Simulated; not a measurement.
# I(V) of Ir(100) + 2 layers Pd(100) / 5.0 Å vacuum / Ir(100)

How does Ir(100) + 2 layers Pd(100) / 5.0 Å vacuum / Ir(100) conduct as the bias rises, and where does the voltage fall?

Method: plane-wave DFT, PBE, PAW files; density and current solved under bias between two reservoirs (Landauer), atoms on ideal sites; PAW set soft_1.

## 1. The structure

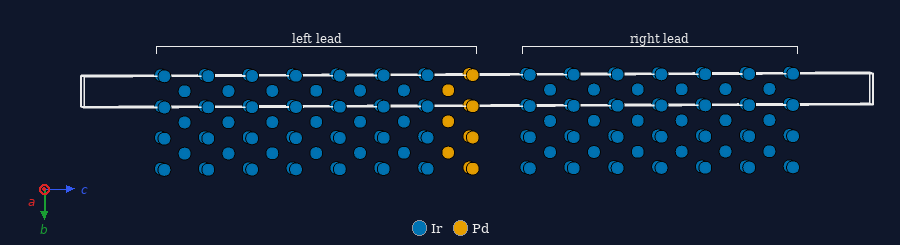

The cell as given, from the side, with the c axis across the page (iridium blue, palladium orange). 1×3×1 cells are drawn. Some periodic images of atoms are drawn too.

The cell holds 28 atoms: 26 Ir and 2 Pd. Cell: a = 2.715 Å, b = 2.715 Å, c = 69.027 Å, α = 90.0°, β = 90.0°, γ = 90.0°. It derives from Ir and Pd. Regions: left lead, 15 atoms (13 Ir and 2 Pd); right lead, 13 atoms (13 Ir). Vacuum lies along c.

## 2. The bias sweep

The density is solved on a 7×7 mesh with one point along the slab's normal, since vacuum closes the cell; the transmission takes a finer 20×20 mesh, because tunnelling weighs small parts of the zone. The current is taken at 300 K, and the energy step of 0.036 eV resolves that Fermi function; the density is filled with the wider smearing of 0.1 eV, which the coarser mesh needs. The outer part of each lead acts as a reservoir. Both signs of the bias are run because the two electrodes differ.

Input file input.yaml:

```yaml
crystal:
  lattice:
    - [2.7148657757, 0.0, 0.0]
    - [0.0, 2.7148657757, 0.0]
    - [0.0, 0.0, 69.0270951213]
  atoms:
    - { symbol: Ir, position: [0.0, 0.0, 0.1014094536] }
    - { symbol: Ir, position: [0.5, 0.5, 0.1292202719] }
    - { symbol: Ir, position: [0.0, 0.0, 0.1570310902] }
    - { symbol: Ir, position: [0.5, 0.5, 0.1848419085] }
    - { symbol: Ir, position: [0.0, 0.0, 0.2126527268] }
    - { symbol: Ir, position: [0.5, 0.5, 0.2404635451] }
    - { symbol: Ir, position: [0.0, 0.0, 0.2682743634] }
    - { symbol: Ir, position: [0.5, 0.5, 0.2960851817] }
    - { symbol: Ir, position: [0.0, 0.0, 0.323896] }
    - { symbol: Ir, position: [0.5, 0.5, 0.3517068183] }
    - { symbol: Ir, position: [0.0, 0.0, 0.3795176366] }
    - { symbol: Ir, position: [0.5, 0.5, 0.4073284549] }
    - { symbol: Ir, position: [0.0, 0.0, 0.4351392732] }
    - { symbol: Pd, position: [0.5, 0.5, 0.4635049225] }
    - { symbol: Pd, position: [0.0, 0.0, 0.4924254028] }
    - { symbol: Ir, position: [0.0, 0.0, 0.5648607268] }
    - { symbol: Ir, position: [0.5, 0.5, 0.5926715451] }
    - { symbol: Ir, position: [0.0, 0.0, 0.6204823634] }
    - { symbol: Ir, position: [0.5, 0.5, 0.6482931817] }
    - { symbol: Ir, position: [0.0, 0.0, 0.676104] }
    - { symbol: Ir, position: [0.5, 0.5, 0.7039148183] }
    - { symbol: Ir, position: [0.0, 0.0, 0.7317256366] }
    - { symbol: Ir, position: [0.5, 0.5, 0.7595364549] }
    - { symbol: Ir, position: [0.0, 0.0, 0.7873472732] }
    - { symbol: Ir, position: [0.5, 0.5, 0.8151580915] }
    - { symbol: Ir, position: [0.0, 0.0, 0.8429689098] }
    - { symbol: Ir, position: [0.5, 0.5, 0.8707797281] }
    - { symbol: Ir, position: [0.0, 0.0, 0.8985905464] }
kpoints:
  mp_grid: { grid: [7, 7, 1] }
hamiltonian:
  xc: pbe
  pseudopotentials: { kind: paw, paw: { folder: soft_1 } }
scf:
  occupations: { method: fermi_dirac, width: 0.1 }
  max_iter: 80
output:
  current_voltage:
    leads: [[5, 7], [20, 22]]
    bias: [0.5, -0.5, 1.0, -1.0]
    kmesh: [20, 20]
    de: 0.036
    electrode_ends: [14, 15]
  write_potential: true
  write_density: true
  volumetric_format: npy
  elf: true
```

On the command line:

```console
$ dft run input.yaml --threads 4 --pin off --max-ram 15360MiB --backend cpu --events-out ev --progress --plain --runs-dir out
```

Numbers of over 12 decimals in the logs are rounded to 6 here.

Output:

```text
Engine: dft, aarch64-unknown-linux-gnu
Pseudopotentials: kind: paw
Pseudopotential: Ir, paw, valence charge 17, recommended cutoff 420 eV (normal), soft_1/Ir.paw
Pseudopotential: Pd, paw, valence charge 18, recommended cutoff 420 eV (normal), soft_1/Pd.paw
Functional definition: PBE
  parameter kappa = 0.804
  parameter beta = 0.066725
  exchange = pbe_x(kappa = kappa, mu = beta*pi^2/3)
  correlation = pbe_c(beta = beta)
Crystal: 28 atoms, lattice volume = 508.764 Å³
Basis set: ecut = 420 eV, 10155 PW (Γ)
Bands: 287, of which v1, the nominal top of the filled ones, is band 239 counted from 1 (238 counted from 0)
Symmetry: 8 space group operations
Space group: P4mm (ITA 99), of the structure as read, at distance tolerance 8.0e-5 Å
k-points: 10 of 49
Non-local potential: Ir, projectors of the file, l = 0: 3, l = 1: 2, l = 2: 2, l = 3: 1
Non-local potential: Pd, projectors of the file, l = 0: 2, l = 1: 2, l = 2: 2, l = 3: 1
PAW form: soft (Blöchl's): semilocal exchange-correlation on the pseudo side does not see the compensation charge
PAW one-centre angular grid: Ir, 590 points (default); XC on 64 Gauss nodes
PAW one-centre angular grid: Pd, 590 points (default); XC on 64 Gauss nodes
Initial wavefunctions: pseudopotential atomic-orbital guess
Functional: x = pbe(κ = 0.804, μ = 0.219515), c = pbe(β = 0.066725)
SCF iter   1: F=—  HF=-324328.732471 eV  |F-HF|=—  |Δ(HF+E_count)|=         —  Δρ=2.08e-1  dr2=9.75e3  ethr=3.10e-3  ⟨swp⟩=7.0  Hψ=11062  notcnv=0  defer=46
preconditioner: auto → LDOS  [metal: Δε(μ)=0.006 eV  Ē_g=7.087 eV  σ=0.100 eV  W_gap=0.01  n_scr=182 (ndim 8)  ℏωp=26.2 eV  f_vac=0.192  D(μ)=33.50/eV (n_scr^D=402)  β→1.0]
SCF iter   2: F=—  HF=-324322.231129 eV  |F-HF|=—  |Δ(HF+E_count)|=    6.50e0  Δρ=1.22e-1  dr2=2.24e2  ethr=3.10e-3  ⟨swp⟩=4.7  Hψ=9162  notcnv=0  defer=138
SCF iter   3: F=—  HF=-324303.486441 eV  |F-HF|=—  |Δ(HF+E_count)|=    1.87e1  Δρ=4.31e-2  dr2=2.18e2  ethr=3.10e-3  ⟨swp⟩=3.9  Hψ=7592  notcnv=0  defer=122
SCF iter   4: F=—  HF=-324300.926777 eV  |F-HF|=—  |Δ(HF+E_count)|=    2.56e0  Δρ=2.27e-2  dr2=1.33e2  ethr=3.10e-3  ⟨swp⟩=2.9  Hψ=5604  notcnv=0  defer=118
SCF iter   5: F=—  HF=-324300.306819 eV  |F-HF|=—  |Δ(HF+E_count)|=   6.20e-1  Δρ=1.97e-2  dr2=7.62e1  ethr=3.10e-3  ⟨swp⟩=2.2  Hψ=3800  notcnv=0  defer=117
SCF iter   6: F=—  HF=-324299.701241 eV  |F-HF|=—  |Δ(HF+E_count)|=   6.06e-1  Δρ=6.12e-3  dr2=8.63e-1  ethr=3.10e-3  ⟨swp⟩=2.4  Hψ=3409  notcnv=0  defer=118
SCF iter   7: F=—  HF=-324299.654867 eV  |F-HF|=—  |Δ(HF+E_count)|=   4.64e-2  Δρ=5.91e-3  dr2=7.14e0  ethr=1.81e-4  ⟨swp⟩=2.6  Hψ=5053  notcnv=0  defer=118
SCF iter   8: F=—  HF=-324299.642777 eV  |F-HF|=—  |Δ(HF+E_count)|=   1.21e-2  Δρ=3.38e-3  dr2=1.93e0  ethr=1.81e-4  ⟨swp⟩=1.3  Hψ=2838  notcnv=0  defer=118
[...]
bias -1 V, iteration  7: dr2 1.08e-6 eV, mean Fermi level 18.5959 eV
bias -1 V, iteration  8: dr2 4.27e-7 eV, mean Fermi level 18.5959 eV
bias -1 V, iteration  9: dr2 6.83e-8 eV, mean Fermi level 18.5959 eV
transmission: 344 of 3432 steps passed
transmission: 690 of 3432 steps passed
[...]
transmission: 3432 of 3432 steps passed
WARN: The output density's exchange-correlation potential varies sharply where the density is thin. Do not read a vacuum level from v_tot or v_xc, or from such a field of the output density. On a cell that repeats whose density bears no net charge and no dipole along the vacuum's axis use v_es (v_loc + v_h of the components); under efield.dipole_correction with no amplitude use v_es + v_field, which holds any externa [...]
SCF converged after 16 iterations
Free energy (F): -324299.635173 eV
Harris-Foulkes:  -324299.635173 eV  (|F-HF|=3.60e-8)
Internal energy: -324298.828700 eV  (E = F + TS)
E sigma→0 (E₀):  -324299.231937 eV
Entropy (-TS):   -0.806473 eV (-28.803 meV/atom)
Fermi energy:    18.562596 eV
--- Per-component energies (eV) ---
  E_band       = -5613.348825
  E_kinetic    = 14938.120759
  E_local      = -846203.512876  (includes V_loc(G=0)·N_el)
  E_nonlocal   = 5680.065856
  E_hartree    = 417571.542668
  E_xc         = -6262.645258
  E_vxc        = -7023.262469  (∫ρ·V_xc dr)
  E_paw        = -248516.668591  (= ΣΔE_a)
  E_vpaw       = -8147.807662  (= ΣTr[D̂ρ^β])
  E_aug_tail   = 0.009442  (compensation charges beyond the density's cutoff)
  E_ewald      = 338494.259301
  E_smearing   = -0.806473  (= −TS)
  E_closure    = -0.000000  (closes the sum)
  Σ components = -324299.635173   (vs F -324299.635173, Δ=0.00e0)
--- Band table (eV; the first three rows and the last of 10) ---
  k-point 0: bands = [... 235 lower, 17.9939, 18.0162, 18.1791, 18.2103, 18.2103, 18.2229, 18.2559, 18.3141, ... 44 higher]
  k-point 1: bands = [... 235 lower, 17.6849, 17.7134, 17.7216, 17.7708, 17.8056, 17.8110, 17.9747, 18.0876, ... 44 higher]
  k-point 2: bands = [... 235 lower, 17.9406, 17.9933, 18.0048, 18.0371, 18.0762, 18.0933, 18.1201, 18.1420, ... 44 higher]
  k-point 9: bands = [... 235 lower, 19.5640, 19.5692, 19.5699, 19.5739, 19.5774, 19.5863, 19.5955, 19.6178, ... 44 higher]
--- Current–voltage curve ---
  leads      : [5, 7] from 7.00 to 30.04 and [20, 22] from 38.99 to 62.03 Å, reservoirs outside 21.66 and 47.37
  electrodes : end at 33.99 and 38.99 Å
  density    : 324 bands, filled at a thermal energy of 1.000e-1 eV; current at 300 K
  bias (V)   current (A)   every other point   every other energy   edges, levels   drop (V)   electrons moved   misfit (meV)   iterations
        +0      0.0000e0            0.0000e0             0.0000e0        0.0000e0     +0.000            0.00e0           29.3   6
      +0.5     2.0594e-6           1.9345e-6            2.0582e-6       3.2035e-8     +0.486           8.29e-3           28.9   10
      -0.5    -2.4224e-6          -2.4079e-6           -2.4276e-6       2.9242e-9     -0.482          -7.89e-3           26.8   8
        +1     4.6321e-6           4.2964e-6            4.6301e-6       6.3867e-9     +0.973           1.64e-2           29.0   9
        -1    -5.3289e-6          -4.8970e-6           -5.3074e-6       1.1868e-7     -0.959          -1.53e-2           24.1   9
  At 0 V the conductance is 4.1177e-6 S, 5.5868e13 S/m².
```

The job ended after 32 min (4 threads of Arm Neoverse V1, shared host; peak memory 4.3 GiB).

The column dr2 measures how far the density is from self-consistency, as an energy; F and HF (Harris–Foulkes) agree once it is small.

This step gave:

```
free energy                               : -324299.6352 eV
energy at zero smearing                   : -324299.2319 eV
Fermi energy                              : 18.56 eV
conductance at 0 V                        : 5.59e13 S/m²
conductance at 0 V per cell               : 0.05314 G₀
current at 0.5 V                          : 2.06e-6 A
voltage drop at 0.5 V                     : 0.4860 V
current at -0.5 V                         : -2.42e-6 A
voltage drop at -0.5 V                    : -0.4815 V
current at 1 V                            : 4.63e-6 A
voltage drop at 1 V                       : 0.9725 V
current at -1 V                           : -5.33e-6 A
voltage drop at -1 V                      : -0.9592 V
cell area                                 : 7.370 Å²
I/V at the lowest positive bias, per cell : 0.05316 G₀
```

Cell area 7.370 Å². Current through one cell, I against bias:

| bias (V) | current through one cell, I (μA) |
| --- | --- |
| -1.000 | -5.33 |
| -0.500 | -2.42 |
| 0.000 | 0 |
| 0.500 | 2.06 |
| 1.000 | 4.63 |

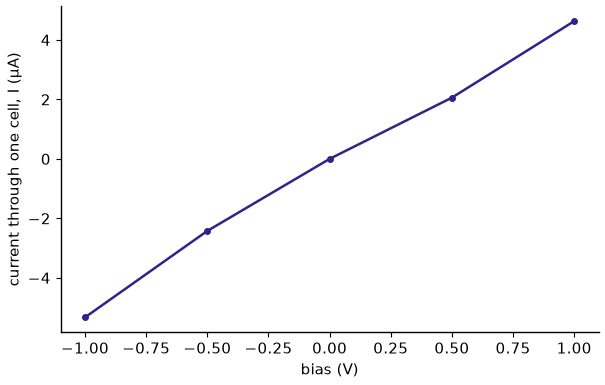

Current through one cell, I, plotted against bias.

Curves for up to five of the biases; the window between the two Fermi levels is ±V/2. Table of transmission per spin, zone mean by energy, zero at the mean Fermi level; read off at these points:

| energy (eV) | 0 V | 0.5 V | -0.5 V | 1 V | -1 V |
| --- | --- | --- | --- | --- | --- |
| -0.60 | - | - | - | 0.0918 | 0.0622 |
| -0.54 | - | 0.0900 | 0.0719 | 0.107 | 0.0739 |
| -0.50 | - | 0.0893 | 0.0813 | 0.0938 | 0.0726 |
| -0.47 | - | 0.0922 | 0.0739 | 0.0864 | 0.0803 |
| -0.40 | - | 0.0745 | 0.0676 | 0.0670 | 0.0664 |
| -0.36 | - | 0.0656 | 0.0775 | 0.0765 | 0.0707 |
| -0.25 | 0.0606 | 0.0544 | 0.0751 | 0.0837 | 0.0707 |
| -0.20 | 0.0609 | 0.0592 | 0.0658 | 0.0750 | 0.0640 |
| -0.11 | 0.0611 | 0.0561 | 0.0730 | 0.0617 | 0.0630 |
| 0.00 | 0.0544 | 0.0502 | 0.0610 | 0.0612 | 0.0751 |
| 0.14 | 0.0549 | 0.0496 | 0.0557 | 0.0481 | 0.0677 |
| 0.20 | 0.0540 | 0.0487 | 0.0587 | 0.0506 | 0.0625 |
| 0.40 | - | 0.0484 | 0.0594 | 0.0426 | 0.0617 |
| 0.60 | - | - | - | 0.0468 | 0.0707 |

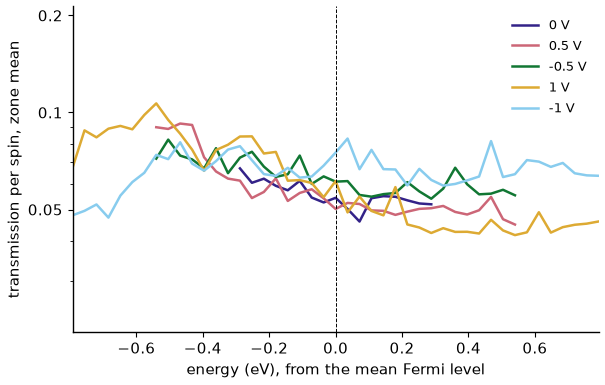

Transmission per spin, zone mean against energy.

The open channels of the leads at 0 V, zone mean by energy, zero at the Fermi level:

| energy (eV) | channels left | channels right |
| --- | --- | --- |
| -0.288 | 1.91 | 1.89 |
| -0.252 | 1.93 | 1.93 |
| -0.216 | 1.93 | 1.91 |
| -0.180 | 1.9 | 1.91 |
| -0.144 | 1.83 | 1.81 |
| -0.108 | 1.82 | 1.81 |
| -0.072 | 1.82 | 1.82 |
| -0.036 | 1.82 | 1.82 |
| 0.000 | 1.84 | 1.84 |
| 0.036 | 1.84 | 1.84 |
| 0.072 | 1.92 | 1.87 |
| 0.108 | 1.96 | 1.94 |
| 0.144 | 1.92 | 1.92 |
| 0.180 | 1.94 | 1.94 |
| 0.216 | 2.04 | 2.06 |
| 0.252 | 2.14 | 2.14 |
| 0.288 | 2.23 | 2.23 |

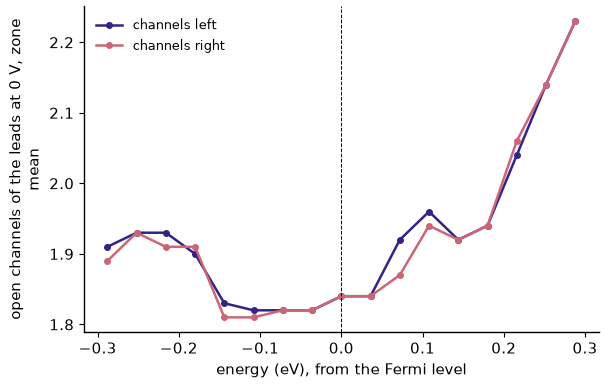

Open channels of the leads at 0 V, zone mean against energy.

The Hartree potential energy less that at 0 V, planar mean by z:

| z (Å) | 0.5 V (eV) | -0.5 V (eV) | 1 V (eV) | -1 V (eV) |
| --- | --- | --- | --- | --- |
| 0 | -0.0136 | 0.0146 | -0.0250 | 0.0317 |
| 10 | 0.236 | -0.234 | 0.472 | -0.467 |
| 20 | 0.231 | -0.226 | 0.462 | -0.451 |
| 30 | 0.229 | -0.229 | 0.456 | -0.460 |
| 40 | -0.252 | 0.243 | -0.504 | 0.482 |
| 50 | -0.256 | 0.258 | -0.513 | 0.516 |
| 60 | -0.263 | 0.265 | -0.527 | 0.531 |

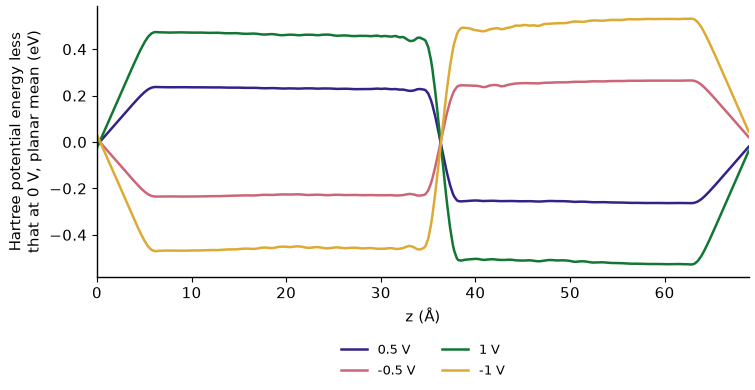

Hartree potential energy less that at 0 V, planar mean against z.

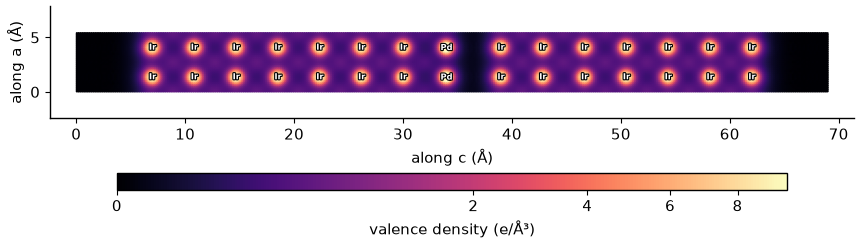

Valence density in the ca plane at fractional y = 0.000, with atoms of Ir and Pd within 0.2 Å of it. It is the smooth field of the valence electrons, not physical close to the nuclei. The map starts off the cell's origin, so that atoms lie inside it. The colour scale is stretched toward low values.

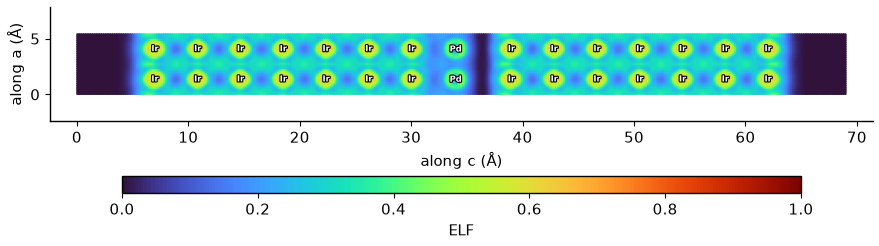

ELF in the ca plane at fractional y = 0.000, with atoms of Ir and Pd within 0.2 Å of it. It is the smooth field of the valence electrons, not physical close to the nuclei. The map starts off the cell's origin, so that atoms lie inside it.

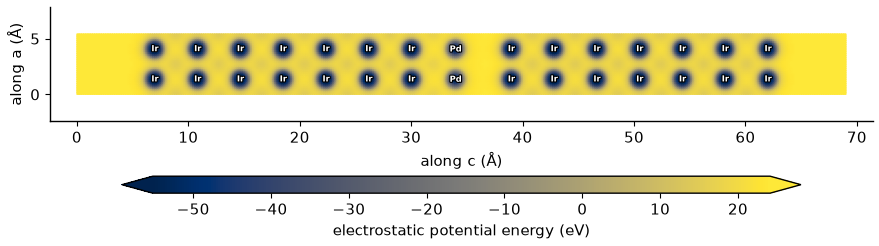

Electrostatic potential energy in the ca plane at fractional y = 0.000, with atoms of Ir and Pd within 0.2 Å of it. With pseudopotentials it is smooth inside the atoms' cores, unlike the true potential. The map starts off the cell's origin, so that atoms lie inside it.

The biased cycles converged, and the potential of a lead differs from one period to the next by at most 29 meV, within some hundredths of an eV as wanted.

By hand: at 1 V the transmission averages 0.0597 per spin between −V/2 and V/2, so I ≈ G0 T V = 7.748×10⁻⁵ S × 0.0597 × 1 V = 4.6e-6 A, against 4.6e-6 A from the program's sum.

## 3. Differences of the sweep

This step: plane-wave DFT, PBE, PAW files; density and current solved under bias between two reservoirs (Landauer), differences of the sweep; PAW set soft_1.

dI/dV by differences against bias:

| bias (V) | dI/dV by differences (G0 a cell) |
| --- | --- |
| -0.750 | 0.0750 |
| -0.250 | 0.0625 |
| 0.250 | 0.0532 |
| 0.750 | 0.0664 |

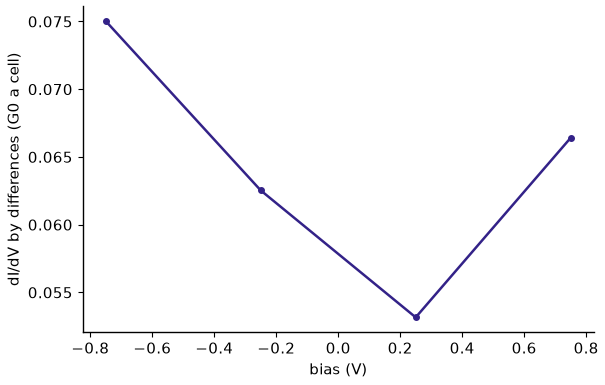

dI/dV by differences against bias.

Rectification, by row:

| \|V\| (V) | I(+V) / \|I(-V)\| |
| --- | --- |
| 0.5 | 0.8501 |
| 1 | 0.8692 |

## 4. Outcome

```json
{
  "conductance at 0 V": "5.6e13 S/m²",
  "current density at -1 V": "-7.23e13 A/m²",
  "current density at -0.5 V": "-3.29e13 A/m²",
  "current density at 0.5 V": "2.79e13 A/m²",
  "current density at 1 V": "6.28e13 A/m²",
  "voltage drop at 1 V": "0.973 V"
}
```

**Reading.** The junction passes 6.3e13 A/m² at 1 V and has a conductance of 5.6e13 S/m² at 0 V. With 0.053 G0 per surface cell the junction lies between tunnelling and contact. 97.3 % of the bias falls between the cuts in the two leads at 1 V, the rest at the reservoirs. From 0.5 to 1 V in size, I/V changes by a factor of 1.1 on the positive branch (near linear) and 1.1 on the negative one (near linear). At ±1 V the current is 1.2 times larger when the upper lead has the higher Fermi level, and the half mesh gives the same sense (1.1). On every other k-point the current differs by up to 8.1 % (at -1 V), a sign, though no proof, that the mesh serves. Spin-orbit coupling is left out, which matters for Ir. Pd(100) is compressed by 1.3 % in plane to fit Ir(100), at its own atomic volume.

[Logs are printed without paths, hosts, clocks, repeated set-up lines and the standing remarks that a program may print on its own settings, such as how far it seeks lower states.]

[Hosts, paths, dates, database ids (printed as entryN), source tags and the programs' standing remarks are cut or masked in the printed files.]
